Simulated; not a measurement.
# Geometry relaxation, with input and output: CH9FOSi (part 1 of 2)

CH9FOSi, computed with UKS BHLYP-D4/6-31G*.

It belongs to a series of runs on one base structure; here: end point A relaxed. Figures and captions count atoms from 1; the log counts them from 0 in places.

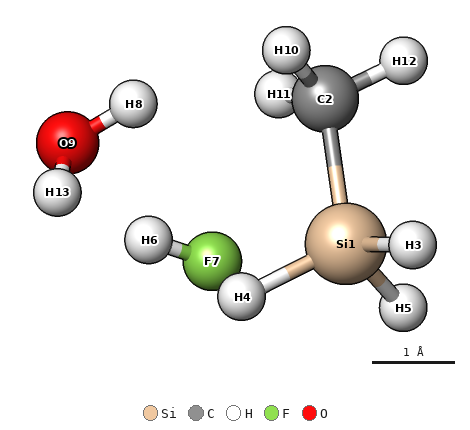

Figure 1. The starting structure (ball-and-stick view, seen at a tilt; atoms are numbered from 1 in the order of the input). Bond lengths as drawn: C–H 1.09 Å, C–Si 1.87 Å, F–H 0.91 Å, H–O 0.96 Å and H–Si 1.47 to 1.48 Å.

## Input
```yaml
crystal:
  periodic: [false, false, false]
  atoms:
    - { symbol: Si, position_ang: [0.178429, 1.418255, -0.319893] }
    - { symbol: C, position_ang: [1.285334, -0.094067, -0.266156] }
    - { symbol: H, position_ang: [0.530402, 2.216971, -1.517543] }
    - { symbol: H, position_ang: [-1.242305, 1.039278, -0.4745] }
    - { symbol: H, position_ang: [0.346384, 2.270982, 0.867077] }
    - { symbol: H, position_ang: [-1.148342, -0.673489, 1.714538] }
    - { symbol: F, position_ang: [-0.689472, -0.014877, 2.14794] }
    - { symbol: H, position_ang: [-0.503492, -1.638299, -0.507044] }
    - { symbol: O, position_ang: [-1.365442, -1.903751, -0.165565] }
    - { symbol: H, position_ang: [1.198731, -0.703333, -1.165979] }
    - { symbol: H, position_ang: [1.08173, -0.696725, 0.612965] }
    - { symbol: H, position_ang: [2.32666, 0.216505, -0.210482] }
    - { symbol: H, position_ang: [-1.998617, -1.437451, -0.715557] }
magnetization:
  spin_polarized: true
basis:
  gaussian: { orbitals: "6-31G*" }
hamiltonian:
  xc: { name: BHLYP }
  dispersion: d4
relax:
  f_tol: 0.03
  max_steps: 50
```

Run on 2 threads of Intel Xeon @ 2.50GHz (Skylake/Cascade Lake), 16 GiB of memory available, shared host.

Command:
```bash
dft run input.yaml --threads 2 --pin off --max-ram 3072MiB --backend cpu --events-out ev --progress --plain --runs-dir out
```

## The program's output
```
The last accepted step is kept in [file] (removed where the run ends without a failure and the disk answers)
Engine: dft, x86_64-unknown-linux-gnu
Functional definition: BHLYP
  parameter a = 0.5
  exchange = (1 - a)*b88_x + a*exact_x
  correlation = lyp_c
915 factors; integrals over basis functions are off by at most 7.1e-4 eV
mean field evaluation 1: about -13816.1683 eV, gradient 3.8e1 eV
mean field evaluation 2: about -13816.8965 eV, gradient 3.6e1 eV
mean field evaluation 4: about -13821.3103 eV, gradient 1.1e0 eV
mean field evaluation 8: about -13821.3452 eV, gradient 1.4e-2 eV
mean field -13821.34522972 eV, -507.9250687480 hartree, gradient 7.2e-5 eV, S^2 0.000000; 0 other end points of the search recorded, 0 dependent functions left out
the calculation of the forces begins
reference -13821.34538084 eV, -507.9250743014 hartree; 23, 23 occupied and 59, 59 virtual orbitals, 915 factors
relax step   1: F+E_penalty+E_count = -13821.56288467 eV  Δ(F+E_penalty+E_count) = +0.000e0 eV  max|allowed force component| = 9.111e-1 eV/Å  Δτ_max = 0.0000 Å  (25 SCF iters, accepted)
these checks for a lower state are left out or cut short: starts, cluster_reference, orbital_swaps, neighbouring_geometries, increment
915 factors; integrals over basis functions are off by at most 7.2e-4 eV
mean field evaluation 16: about -13821.4100 eV, gradient 3.3e-1 eV
mean field -13821.44163759 eV, -507.9286116718 hartree, gradient 1.9e-5 eV, S^2 0.000000; 0 other end points of the search recorded, 0 dependent functions left out
[... from here on the field's lines of each further geometry are left out, up to the last ...]
relax step   2: F+E_penalty+E_count = -13821.66070388 eV  Δ(F+E_penalty+E_count) = -9.782e-2 eV  max|allowed force component| = 1.502e0 eV/Å  Δτ_max = 0.1944 Å  (30 SCF iters, accepted)
relax step   3: F+E_penalty+E_count = -13821.77097986 eV  Δ(F+E_penalty+E_count) = -1.103e-1 eV  max|allowed force component| = 9.692e-1 eV/Å  Δτ_max = 0.1917 Å  (28 SCF iters, accepted)
relax step   4: F+E_penalty+E_count = -13821.79365457 eV  Δ(F+E_penalty+E_count) = -2.267e-2 eV  max|allowed force component| = 3.161e-1 eV/Å  Δτ_max = 0.0834 Å  (31 SCF iters, accepted)
relax step   5: F+E_penalty+E_count = -13821.78037810 eV  Δ(F+E_penalty+E_count) = +1.328e-2 eV  max|allowed force component| = 4.208e-1 eV/Å  Δτ_max = 0.1398 Å  (28 SCF iters, rejected (line search))
relax step   6: F+E_penalty+E_count = -13821.80331173 eV  Δ(F+E_penalty+E_count) = -9.657e-3 eV  max|allowed force component| = 6.070e-2 eV/Å  Δτ_max = 0.0669 Å  (30 SCF iters, accepted)
relax step   7: F+E_penalty+E_count = -13821.80711891 eV  Δ(F+E_penalty+E_count) = -3.807e-3 eV  max|allowed force component| = 2.365e-1 eV/Å  Δτ_max = 0.0973 Å  (30 SCF iters, accepted)
relax step   8: F+E_penalty+E_count = -13821.80940272 eV  Δ(F+E_penalty+E_count) = -2.284e-3 eV  max|allowed force component| = 3.141e-1 eV/Å  Δτ_max = 0.0937 Å  (30 SCF iters, accepted)
relax step   9: F+E_penalty+E_count = -13821.81346326 eV  Δ(F+E_penalty+E_count) = -4.061e-3 eV  max|allowed force component| = 1.698e-1 eV/Å  Δτ_max = 0.0750 Å  (31 SCF iters, accepted)
relax step  10: F+E_penalty+E_count = -13821.81478965 eV  Δ(F+E_penalty+E_count) = -1.326e-3 eV  max|allowed force component| = 6.617e-2 eV/Å  Δτ_max = 0.0465 Å  (30 SCF iters, accepted)
relax step  11: F+E_penalty+E_count = -13821.81588380 eV  Δ(F+E_penalty+E_count) = -1.094e-3 eV  max|allowed force component| = 7.352e-2 eV/Å  Δτ_max = 0.0394 Å  (25 SCF iters, accepted)
relax step  12: F+E_penalty+E_count = -13821.81382183 eV  Δ(F+E_penalty+E_count) = +2.062e-3 eV  max|allowed force component| = 4.086e-1 eV/Å  Δτ_max = 0.1904 Å  (30 SCF iters, rejected (line search))
relax step  13: F+E_penalty+E_count = -13821.81762231 eV  Δ(F+E_penalty+E_count) = -1.739e-3 eV  max|allowed force component| = 9.329e-2 eV/Å  Δτ_max = 0.0931 Å  (30 SCF iters, accepted)
relax step  14: F+E_penalty+E_count = -13821.81771776 eV  Δ(F+E_penalty+E_count) = -9.545e-5 eV  max|allowed force component| = 1.795e-1 eV/Å  Δτ_max = 0.0822 Å  (30 SCF iters, accepted)
relax step  15: F+E_penalty+E_count = -13821.81853321 eV  Δ(F+E_penalty+E_count) = -8.154e-4 eV  max|allowed force component| = 3.805e-2 eV/Å  Δτ_max = 0.0127 Å  (25 SCF iters, accepted)
relax step  16: F+E_penalty+E_count = -13821.81861602 eV  Δ(F+E_penalty+E_count) = -8.281e-5 eV  max|allowed force component| = 1.267e-2 eV/Å  Δτ_max = 0.0189 Å  (24 SCF iters, accepted)
relax step  17: F+E_penalty+E_count = -13821.81888628 eV  Δ(F+E_penalty+E_count) = -2.703e-4 eV  max|allowed force component| = 2.833e-2 eV/Å  Δτ_max = 0.0350 Å  (24 SCF iters, accepted)
the calculation of the forces begins
reference -13821.61157477 eV, -507.9348567481 hartree; 23, 23 occupied and 59, 59 virtual orbitals, 915 factors
relax step  18: F+E_penalty+E_count = -13821.81900528 eV  Δ(F+E_penalty+E_count) = -1.190e-4 eV  max|allowed force component| = 2.743e-2 eV/Å  Δτ_max = 0.0385 Å  (25 SCF iters, accepted)
```

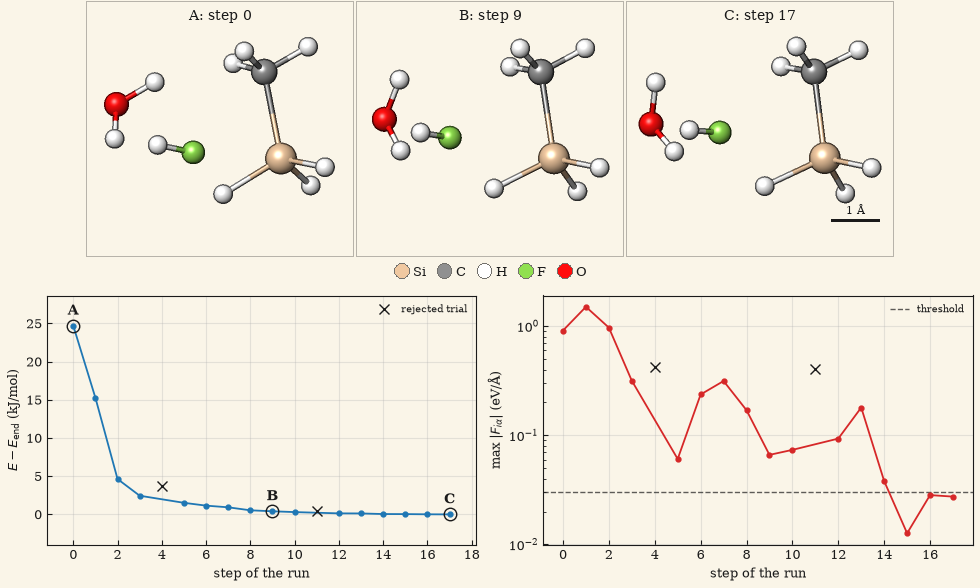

Figure 2. Frames of the relaxation (ball-and-stick view, seen at a tilt) above the curves, on which the letters mark them (the first geometry is step 0 here and step 1 in the log).

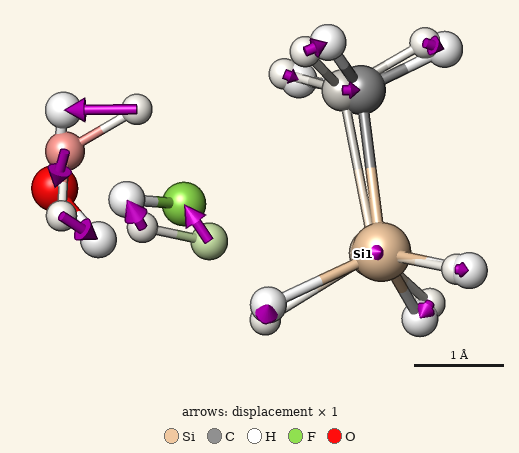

Figure 3. Start (faint) and end (solid) with the displacements as pink arrows, at true length (ball-and-stick view, seen at a tilt). The two geometries are laid on each other by the best rigid fit. H8 moves most after the best rigid fit: 0.83 Å. Largest moves by element: H 0.83 Å, F 0.51 Å, O 0.49 Å, C 0.21 Å, Si 0.15 Å. Distances before and after: H6–F7 0.912 → 0.944 Å, Si1–H4 1.479 → 1.486 Å, H8–O9 0.964 → 0.959 Å. Among the angles that change: C2–Si1–H3 108.5° → 111.0°, Si1–C2–H11 111.1° → 109.0°. Over 17 geometry steps the energy falls by 24.7 kJ/mol. Largest force component: 0.91 eV/Å at the start, 0.027 eV/Å at the end. The line search rejected the trial steps at points 4, 11 (counted from 0) and went back. (Atoms are counted from 1 in the order of the input.)

```
915 factors; integrals over basis functions are off by at most 6.5e-4 eV
mean field -13821.61142390 eV, -507.9348512038 hartree, gradient 7.4e-6 eV, S^2 0.000000; 1 other end points of the search recorded, 0 dependent functions left out
the calculation of the forces begins
reference -13821.61157477 eV, -507.9348567481 hartree; 23, 23 occupied and 59, 59 virtual orbitals, 915 factors
Total energy: -13821.81915615 eV, -507.9424852231 hartree
Atom 0 at     0.222725     1.471484    -0.449974 Å, force    -0.006458    -0.006599     0.004557 eV/Å
Atom 1 at     1.431732     0.053693    -0.254291 Å, force     0.009364    -0.000172    -0.006708 eV/Å
Atom 2 at     0.601129     2.337079    -1.589622 Å, force    -0.003617    -0.001168     0.001169 eV/Å
Atom 3 at    -1.135384     0.952433    -0.758146 Å, force     0.006256     0.001988    -0.001512 eV/Å
Atom 4 at     0.133287     2.300316     0.763367 Å, force    -0.000193     0.003357    -0.000481 eV/Å
Atom 5 at    -1.063726    -1.024532     1.487413 Å, force     0.007345     0.006638     0.008650 eV/Å
Atom 6 at    -0.572077    -0.521436     2.116720 Å, force    -0.009134    -0.007535    -0.004993 eV/Å
Atom 7 at    -1.062650    -2.232449    -0.345320 Å, force    -0.018232     0.019940     0.009684 eV/Å
Atom 8 at    -1.717187    -1.700339     0.110721 Å, force     0.012540    -0.027433     0.002135 eV/Å
Atom 9 at     1.451281    -0.582976    -1.136888 Å, force     0.002620     0.002495     0.003561 eV/Å
Atom 10 at     1.148987    -0.534372     0.612494 Å, force    -0.000439     0.003062    -0.001637 eV/Å
Atom 11 at     2.440895     0.426780    -0.096685 Å, force    -0.003923    -0.004126    -0.001815 eV/Å
Atom 12 at    -1.879012    -0.945683    -0.459987 Å, force     0.003871     0.009554    -0.012609 eV/Å
Dipole moment:     0.048859    -0.298913    -0.641980 e Å
```

## Trajectory as extended XYZ (Å, eV, eV/Å), 17 of the 18 frames kept, from step=1 to step=18
```
13
Properties=species:S:1:pos:R:3:forces:R:3 step=1 energy=-13821.56288
Si    0.1784    1.4183   -0.3199   -0.0535   0.1587  -0.0912
C     1.2853   -0.0941   -0.2662    0.1984  -0.0205   0.0143
H     0.5304    2.2170   -1.5175    0.0069   0.0055   0.0015
H    -1.2423    1.0393   -0.4745   -0.0087  -0.0078   0.0026
H     0.3464    2.2710    0.8671    0.0090   0.0015  -0.0099
H    -1.1483   -0.6735    1.7145   -0.5264  -0.9111  -0.7654
F    -0.6895   -0.0149    2.1479    0.4524   0.6363   0.5370
H    -0.5035   -1.6383   -0.5070   -0.3705  -0.1841   0.0889
O    -1.3654   -1.9038   -0.1656    0.2301   0.3419   0.1739
H     1.1987   -0.7033   -1.1660   -0.0032   0.0154   0.0082
H     1.0817   -0.6967    0.6130   -0.0003   0.0173  -0.0075
H     2.3267    0.2165   -0.2105   -0.0022  -0.0088   0.0024
H    -1.9986   -1.4375   -0.7156    0.0678  -0.0442   0.0450
13
Properties=species:S:1:pos:R:3:forces:R:3 step=2 energy=-13821.66070
Si    0.1864    1.4318   -0.3325   -0.0630   0.0439  -0.0083
C     1.3017   -0.0788   -0.2684    0.1262  -0.0082   0.0109
H     0.5372    2.2295   -1.5299    0.0135   0.0210  -0.0159
H    -1.2339    1.0446   -0.4807    0.0388   0.0277  -0.0212
H     0.3516    2.2814    0.8569    0.0088   0.0158  -0.0054
H    -1.1374   -0.7358    1.5902    0.0713   0.0560  -0.1653
F    -0.7415   -0.0997    2.1539   -0.1250  -0.2624  -0.1318
H    -0.5237   -1.7030   -0.5064   -1.1131  -0.2302   0.9756
O    -1.3818   -1.7757   -0.0202    0.7267   0.5416  -1.5024
H     1.2128   -0.6918   -1.1655   -0.0012   0.0044  -0.0072
H     1.0919   -0.6789    0.6112   -0.0161   0.0470   0.0046
H     2.3433    0.2278   -0.2107    0.0122   0.0114  -0.0054
H    -2.0068   -1.4515   -0.6981    0.3211  -0.2680   0.8718
13
Properties=species:S:1:pos:R:3:forces:R:3 step=3 energy=-13821.77098
Si    0.2187    1.4764   -0.3579    0.0762  -0.0137  -0.0344
C     1.3413   -0.0301   -0.2739    0.0328  -0.0315  -0.0118
H     0.5718    2.2705   -1.5573   -0.0059   0.0215   0.0001
H    -1.1993    1.0859   -0.5126   -0.0101  -0.0204  -0.0051
H     0.3765    2.3297    0.8298   -0.0279   0.0073   0.0192
H    -1.1870   -0.8289    1.4429    0.1766   0.0571   0.1877
F    -0.7851   -0.2783    2.0999   -0.1496  -0.1652  -0.2718
H    -0.6009   -1.8124   -0.3928   -0.3477  -0.1448   0.4275
O    -1.4567   -1.8302    0.0636    0.0743   0.5628  -0.9692
H     1.2528   -0.6569   -1.1617   -0.0263   0.0071   0.0148
H     1.1256   -0.6156    0.6143   -0.0427   0.0269   0.0171
H     2.3828    0.2764   -0.2169    0.0039   0.0283   0.0004
H    -2.0406   -1.3867   -0.5775    0.2464  -0.3356   0.6255
13
Properties=species:S:1:pos:R:3:forces:R:3 step=4 energy=-13821.79365
Si    0.2305    1.4948   -0.3657   -0.0029  -0.0739   0.0196
C     1.3447   -0.0159   -0.2610    0.0634  -0.0113  -0.0138
H     0.5857    2.2929   -1.5621    0.0105   0.0098   0.0033
H    -1.1854    1.0965   -0.5262   -0.0133   0.0020  -0.0334
H     0.3705    2.3469    0.8260   -0.0123   0.0162   0.0032
H    -1.1566   -0.8971    1.4161    0.1297   0.1365   0.1076
F    -0.7580   -0.2874    2.0215   -0.1123  -0.1414  -0.0617
H    -0.6428   -1.8779   -0.3867    0.0612  -0.0673   0.0717
O    -1.4829   -1.8404    0.0748   -0.1669   0.1841  -0.3161
H     1.2496   -0.6562   -1.1385   -0.0125   0.0122   0.0170
H     1.1174   -0.5823    0.6371   -0.0294   0.0455  -0.0288
H     2.3879    0.2858   -0.2057    0.0064   0.0023  -0.0107
H    -2.0603   -1.3598   -0.5297    0.0783  -0.1147   0.2422
```

The BHLYP-D4/6-31G* relaxation behind this (13 atoms in its input) took 99 s (wall time) on 2 threads of Intel Xeon Platinum 8259CL (Skylake/Cascade Lake). The machine was shared, and the program was a development build.
